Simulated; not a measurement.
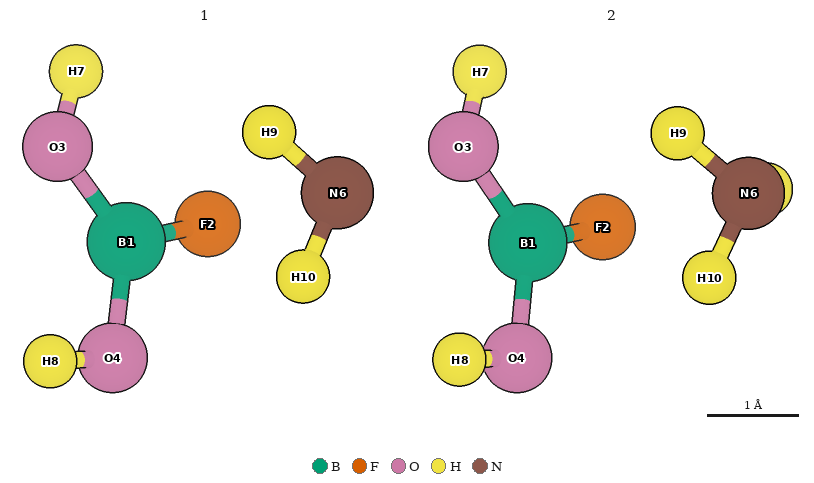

Two geometries of BNH5O2F, drawn at one scale. One is the start of a relaxation, the other its converged end. The picture is a ball-and-stick view, seen at a tilt.

Method: RKS BLYP-D4/cc-pVDZ. Set-up: no spin polarisation; force threshold 0.03 eV/Å; at most 50 steps.

### Which of the two is the end point?

Structure 2 is the relaxed one. The run was meant to prepare an end point of a later path (reaction) calculation, from a guessed geometry; whether the relaxed structure still is that end point isn't judged here. The energy falls by 3.52 kJ/mol in 5 geometry steps. Largest force component: 0.5 eV/Å at the start, 0.026 eV/Å at the end. The atom that moves furthest after the best rigid fit is an H atom (0.23 Å). Largest moves by element: H 0.23 Å, F 0.16 Å, N 0.11 Å, B 0.09 Å, O 0.03 Å. Among the contacts that change: B–F 1.387 → 1.361 Å.

Run time: the BLYP-D4/cc-pVDZ relaxation behind this (10 atoms in its input) took 5.6 s of wall time on 2 threads of Intel Xeon 6975P-C (Granite Rapids), with a peak memory of 0.17 GiB. The host was shared, and the program was a development build.
